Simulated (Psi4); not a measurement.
Run report: SiCl3, single-point calculation

System: SiCl3, multiplicity 2.
Method: PBE0/def2-TZVP, UKS, dispersion D4 (Psi4 1.11).

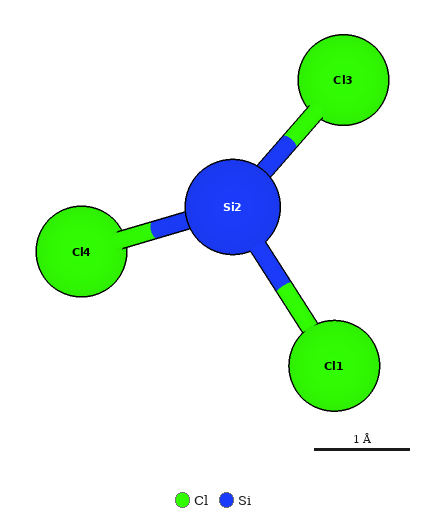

The structure as given in the input (ball-and-stick view, seen at a tilt; atoms are numbered from 1 in the order of the input). Bond lengths as drawn: Cl–Si 2.02 Å.

## Input file (cl3si.py)
```python
import psi4
from rdkit import Chem

psi4.set_memory('1600 MB')
psi4.set_num_threads(1)
psi4.core.set_output_file('output.dat', False)

rd = Chem.SDMolSupplier('cl3si.sdf', removeHs=False, sanitize=False)[0]
xyz = rd.GetConformer().GetPositions()
atoms = '\n'.join(f'{a.GetSymbol()} {x:.4f} {y:.4f} {z:.4f}' for a, (x, y, z) in zip(rd.GetAtoms(), xyz))
geom = psi4.geometry('0 2\n' + atoms + '\nsymmetry c1')

psi4.set_options({
    'reference': 'uks',
})

energy_value = psi4.energy("pbe0-d4/def2-TZVP", molecule=geom)
print('E =', round(energy_value, 9))
```

## File cl3si.sdf
```

     RDKit          3D

  4  3  0  0  0  0  0  0  0  0999 V2000
   -0.9626   -0.0876    1.7623 Cl  0  0  0  0  0  0  0  0  0  0  0  0
    0.0100   -0.0147   -0.0083 Si  0  0  0  0  0  3  0  0  0  0  0  0
   -1.2121   -0.6769   -1.4761 Cl  0  0  0  0  0  0  0  0  0  0  0  0
    0.5593    1.8914   -0.3975 Cl  0  0  0  0  0  0  0  0  0  0  0  0
  2  1  1  0
  3  2  1  0
  4  2  1  0
M  RAD  1   2   2
M  END
$$$$
```

Hardware: 1 thread of AMD EPYC (Zen 3), 192 GiB of memory available, shared host.

Run as:
```bash
python cl3si.py
```

## What the program printed
```
=> Loading Basis Set <=

    Name: DEF2-TZVP
    Role: ORBITAL
    Keyword: BASIS

   => PBE0-D4(BJ,EEQ)ATM: Empirical Dispersion <=

        a1 =       0.400856
        a2 =       5.029288
       alp =      16.000000
        s6 =       1.000000
        s8 =       1.200655
        s9 =       1.000000
        ga =       3.000000
        gc =       2.000000
        wf =       6.000000

         ---------------------------------------------------------
                                   SCF
                              UKS Reference
                        1 Threads,   1525 MiB Core
         ---------------------------------------------------------

  ==> Geometry <==

    Molecular point group: c1
    Full point group: C1

    Geometry (in Angstrom), charge = 0, multiplicity = 2:

       Center              X                  Y                   Z               Mass
    ------------   -----------------  -----------------  -----------------  -----------------
         CL          -0.539606009930    -0.381053617583     1.793336526524    34.968852682000
         SI           0.432993990070    -0.308153617583     0.022736526524    27.976926534650
         CL          -0.789106009930    -0.970353617583    -1.445063473476    34.968852682000
         CL           0.982293990070     1.597946382417    -0.366463473476    34.968852682000

  Running in c1 symmetry.

  Rotational constants: A =      0.08406  B =      0.08405  C =      0.04424 [cm^-1]
  Rotational constants: A =   2519.95173  B =   2519.76995  C =   1326.23963 [MHz]
  Nuclear repulsion =  325.892054245097938

  Charge       = 0
  Multiplicity = 2
  Electrons    = 65
  Nalpha       = 33
  Nbeta        = 32

  ==> Algorithm <==

  SCF Algorithm Type is DF.
  DIIS enabled.
  MOM disabled.
  Fractional occupation disabled.
  Guess Type is SAD.
  Energy threshold   = 1.00e-06
  Density threshold  = 1.00e-06
  Integral threshold = 1.00e-12

  ==> Primary Basis <==

  Basis Set: DEF2-TZVP
    Blend: DEF2-TZVP
    Number of shells: 52
    Number of basis functions: 148
    Number of Cartesian functions: 168
    Spherical Harmonics?: true
    Max angular momentum: 3

  ==> DFT Potential <==

   => LibXC <=

    Version 7.1.2

   => Composite Functional: PBE0-D4BJEEQATM <=

    PBE0-d4bjeeqatm Hyb-GGA Exchange-Correlation Functional

    Deriv               =              1
    GGA                 =           TRUE
    Meta                =          FALSE

    Exchange Hybrid     =           TRUE
    MP2 Hybrid          =          FALSE

   => Exchange Functionals <=

    0.7500   Perdew, Burke & Ernzerhof

   => Exact (HF) Exchange <=

    0.2500               HF

   => Correlation Functionals <=

    1.0000   Perdew, Burke & Ernzerhof

   => LibXC Density Thresholds  <==

    XC_HYB_GGA_XC_PBEH:  1.00E-15

   => Molecular Quadrature <=

    Radial Scheme          =       TREUTLER
    Pruning Scheme         =           NONE
    Nuclear Scheme         =       TREUTLER

    Blocking Scheme        =         OCTREE
    BS radius alpha        =              1
    Pruning alpha          =              1
    Radial Points          =             75
    Spherical Points       =            302
    Total Points           =          84627
    Total Blocks           =            722
    Max Points             =            256
    Max Functions          =            136
    Weights Tolerance      =       1.00E-15

   => Loading Basis Set <=

    Name: (DEF2-TZVP AUX)
    Role: JKFIT
    Keyword: DF_BASIS_SCF

  ==> Integral Setup <==

  DFHelper Memory: AOs need 0.086 GiB; user supplied 0.866 GiB.
  SCF_SUBTYPE=INCORE selected. In-core MEM_DF algorithm will be used.
  Using in-core AOs.

  ==> MemDFJK: Density-Fitted J/K Matrices <==

    J tasked:                   Yes
    K tasked:                   Yes
    wK tasked:                   No
    Memory [MiB]:               887
    Algorithm:                 Core
    Schwarz Cutoff:           1E-12
    Mask sparsity (%):       5.3415
    Fitting Condition:        1E-10

   => Auxiliary Basis Set <=

  Basis Set: (DEF2-TZVP AUX)
    Blend: DEF2-UNIVERSAL-JKFIT
    Number of shells: 152
    Number of basis functions: 512
    Number of Cartesian functions: 620
    Spherical Harmonics?: true
    Max angular momentum: 4

  Cached 100.0% of DFT collocation blocks in 0.251 [GiB].

  Minimum eigenvalue in the overlap matrix is 5.1383561356E-03.
  Reciprocal condition number of the overlap matrix is 1.1999878465E-03.
    Using symmetric orthogonalization.

  ==> Pre-Iterations <==

  SCF Guess: Superposition of Atomic Densities via on-the-fly atomic UHF (no occupation information).

   -------------------------
    Irrep   Nso     Nmo
   -------------------------
     A        148     148
   -------------------------
    Total     148     148
   -------------------------

  ==> Iterations <==

                           Total Energy        Delta E     RMS |[F,P]|

   @DF-UKS iter SAD: -1669.67821580091231   -1.66968e+03   0.00000e+00
   @DF-UKS iter   1: -1669.62725631389799    5.09595e-02   3.34231e-03 DIIS/ADIIS
   @DF-UKS iter   2: -1669.65425172544474   -2.69954e-02   2.20208e-03 DIIS/ADIIS
   @DF-UKS iter   3: -1669.68633126095051   -3.20795e-02   2.82086e-04 DIIS/ADIIS
   @DF-UKS iter   4: -1669.68716371330015   -8.32452e-04   9.99992e-05 DIIS
   @DF-UKS iter   5: -1669.68727980243921   -1.16089e-04   2.64684e-05 DIIS
   @DF-UKS iter   6: -1669.68729058315694   -1.07807e-05   7.15360e-06 DIIS
   @DF-UKS iter   7: -1669.68729131896748   -7.35811e-07   2.26828e-06 DIIS
   @DF-UKS iter   8: -1669.68729141673361   -9.77661e-08   5.33516e-07 DIIS
  Energy and wave function converged.

  ==> Post-Iterations <==

   Electrons on quadrature grid:
      Nalpha   =   33.0000040215 ; deviation = 4.022e-06
      Nbeta    =   32.0000038373 ; deviation = 3.837e-06
      Ntotal   =   65.0000078588 ; deviation = 7.859e-06

   @Spin Contamination Metric:   2.283818858E-03
   @S^2 Expected:                7.500000000E-01
   @S^2 Observed:                7.522838189E-01
   @S   Expected:                5.000000000E-01
   @S   Observed:                5.000000000E-01

    Orbital Energies [Eh]
    ---------------------

    Alpha Occupied:

       1A   -101.725024     2A   -101.725021     3A   -101.725016
       4A    -66.355734     5A     -9.552567     6A     -9.552563
       7A     -9.552557     8A     -7.284886     9A     -7.284880
      10A     -7.284873    11A     -7.279635    12A     -7.279633
      13A     -7.279630    14A     -7.279014    15A     -7.279008
      16A     -7.279001    17A     -5.427476    18A     -3.762924
      19A     -3.760506    20A     -3.760503    21A     -0.904571
      22A     -0.867772    23A     -0.867765    24A     -0.560474
      25A     -0.455607    26A     -0.455602    27A     -0.418176
      28A     -0.385146    29A     -0.385143    30A     -0.362886
      31A     -0.362882    32A     -0.347598    33A     -0.255416

    Alpha Virtual:

      34A      0.007008    35A      0.009847    36A      0.009855
      37A      0.120791    38A      0.141456    39A      0.141459
      40A      0.144324    41A      0.177305    42A      0.177306
      43A      0.203789    44A      0.207471    45A      0.207474
      46A      0.324850    47A      0.324852    48A      0.325853
      49A      0.346997    50A      0.355209    51A      0.355211
      52A      0.367926    53A      0.373534    54A      0.373539
      55A      0.410743    56A      0.426370    57A      0.426374
      58A      0.429552    59A      0.528711    60A      0.528721
      61A      0.542477    62A      0.546501    63A      0.546505
      64A      0.628662    65A      0.628667    66A      0.638379
      67A      0.678925    68A      0.719700    69A      0.719705
      70A      0.913313    71A      0.913317    72A      0.962387
      73A      0.979989    74A      0.979992    75A      1.039979
      76A      1.079154    77A      1.118565    78A      1.118578
      79A      1.184449    80A      1.184462    81A      1.226447
      82A      1.267525    83A      1.276624    84A      1.276893
      85A      1.276898    86A      1.550347    87A      1.550357
      88A      1.746151    89A      1.746171    90A      1.747991
      91A      1.751932    92A      1.772467    93A      1.772475
      94A      1.831129    95A      1.831151    96A      1.838433
      97A      1.881388    98A      1.881398    99A      1.885500
     100A      1.904437   101A      1.904446   102A      1.954341
     103A      2.049244   104A      2.064219   105A      2.064221
     106A      2.066782   107A      2.066799   108A      2.067611
     109A      2.071520   110A      2.071523   111A      2.085352
     112A      2.160959   113A      2.160967   114A      2.193501
     115A      2.193529   116A      2.212469   117A      2.229074
     118A      2.244729   119A      2.244757   120A      2.255244
     121A      2.259580   122A      2.366130   123A      2.366145
     124A      2.479014   125A      2.541185   126A      2.541217
     127A      2.588037   128A      2.588095   129A      2.608740
     130A      2.627720   131A      2.970815   132A      2.970839
     133A      6.035594   134A      6.272673   135A      6.272701
     136A     10.207776   137A     10.746130   138A     10.746164
     139A     10.746239   140A     10.756629   141A     10.773546
     142A     10.773573   143A     11.102788   144A     11.102811
     145A     11.475958   146A     24.801522   147A     24.801538
     148A     25.065293

    Beta Occupied:

       1A   -101.724066     2A   -101.724063     3A   -101.724058
       4A    -66.351965     5A     -9.551666     6A     -9.551664
       7A     -9.551657     8A     -7.282768     9A     -7.282764
      10A     -7.282754    11A     -7.278485    12A     -7.278478
      13A     -7.278472    14A     -7.278265    15A     -7.278264
      16A     -7.278263    17A     -5.422173    18A     -3.757321
      19A     -3.757318    20A     -3.753137    21A     -0.898586
      22A     -0.862233    23A     -0.862226    24A     -0.544686
      25A     -0.448140    26A     -0.448136    27A     -0.403505
      28A     -0.380482    29A     -0.380480    30A     -0.359374
      31A     -0.359369    32A     -0.345974

    Beta Virtual:

      33A     -0.119539    34A      0.010537    35A      0.033034
      36A      0.033040    37A      0.127548    38A      0.144936
      39A      0.144939    40A      0.163246    41A      0.193073
      42A      0.193075    43A      0.211529    44A      0.211532
      45A      0.234195    46A      0.326442    47A      0.326444
      48A      0.330433    49A      0.349175    50A      0.357665
      51A      0.357667    52A      0.377482    53A      0.380014
      54A      0.380019    55A      0.413135    56A      0.428791
      57A      0.428796    58A      0.451245    59A      0.543046
      60A      0.544283    61A      0.544292    62A      0.557828
      63A      0.557834    64A      0.637748    65A      0.637752
      66A      0.643479    67A      0.688850    68A      0.735966
      69A      0.735971    70A      0.917754    71A      0.917758
      72A      0.982475    73A      0.997945    74A      0.997948
      75A      1.063395    76A      1.102762    77A      1.121888
      78A      1.121900    79A      1.204857    80A      1.204866
      81A      1.234993    82A      1.281933    83A      1.299846
      84A      1.301275    85A      1.301278    86A      1.562760
      87A      1.562770    88A      1.747707    89A      1.747727
      90A      1.750689    91A      1.755440    92A      1.774384
      93A      1.774392    94A      1.836401    95A      1.836424
      96A      1.840283    97A      1.885750    98A      1.885760
      99A      1.888629   100A      1.909053   101A      1.909062
     102A      1.961470   103A      2.052075   104A      2.065809
     105A      2.065810   106A      2.068484   107A      2.068504
     108A      2.069393   109A      2.076387   110A      2.076390
     111A      2.088975   112A      2.167781   113A      2.167790
     114A      2.196185   115A      2.196211   116A      2.215584
     117A      2.234644   118A      2.248551   119A      2.248578
     120A      2.257910   121A      2.260648   122A      2.369693
     123A      2.369708   124A      2.487595   125A      2.549961
     126A      2.549992   127A      2.590314   128A      2.590370
     129A      2.612580   130A      2.635335   131A      2.975294
     132A      2.975319   133A      6.057069   134A      6.279061
     135A      6.279089   136A     10.214714   137A     10.747946
     138A     10.748043   139A     10.748336   140A     10.757351
     141A     10.774592   142A     10.774619   143A     11.105556
     144A     11.105579   145A     11.481393   146A     24.802996
     147A     24.803011   148A     25.066790

    Final Occupation by Irrep:
              A
    DOCC [    32 ]
    SOCC [     1 ]
    NA   [    33 ]
    NB   [    32 ]

  @DF-UKS Final Energy: -1669.68729141673361

   => Energetics <=

    Nuclear Repulsion Energy =            325.8920542450979383
    One-Electron Energy =               -2957.2412359337513408
    Two-Electron Energy =                1041.1169268538619690
    DFT Exchange-Correlation Energy =     -79.4495188784009372
    Empirical Dispersion Energy =          -0.0055177035409996
    VV10 Nonlocal Energy =                  0.0000000000000000
    Total Energy =                      -1669.6872914167336148

  UHF NO Occupations:
  HONO-2 :   31  A 1.9999012
  HONO-1 :   32  A 1.9991852
  HONO-0 :   33  A 1.0000000
  LUNO+0 :   34  A 0.0008148
  LUNO+1 :   35  A 0.0000988
  LUNO+2 :   36  A 0.0000988
  LUNO+3 :   37  A 0.0000358

Computation Completed

Properties will be evaluated at   0.000000,   0.000000,   0.000000 [a0]

Properties computed using the SCF density matrix

 Multipole Moments:

 ------------------------------------------------------------------------------------
     Multipole            Electronic (a.u.)      Nuclear  (a.u.)        Total (a.u.)
 ------------------------------------------------------------------------------------

 L = 1.  Multiply by 2.5417464519 to convert [e a0] to [Debye]
 Dipole X            :         -0.1757269            0.3265624            0.1508354
 Dipole Y            :          0.1250861           -0.2324082           -0.1073221
 Dipole Z            :         -0.0091510            0.0171478            0.0079968
 Magnitude           :                                                    0.1852925

 ------------------------------------------------------------------------------------

	total time  =         13 seconds =       0.22 minutes
```

## Standard output
```
E = -1669.687291417
```

## Summary

| quantity | value |
| --- | --- |
| outcome | converged |
| total energy | −1669.687291 hartree |
| dispersion energy | −0.005518 hartree |
| basis functions | 148 |
| ⟨S²⟩ | 0.752 |
| dipole moment | 0.47 D |
| wall time | 14 s |
| peak memory | 0.6 GiB |
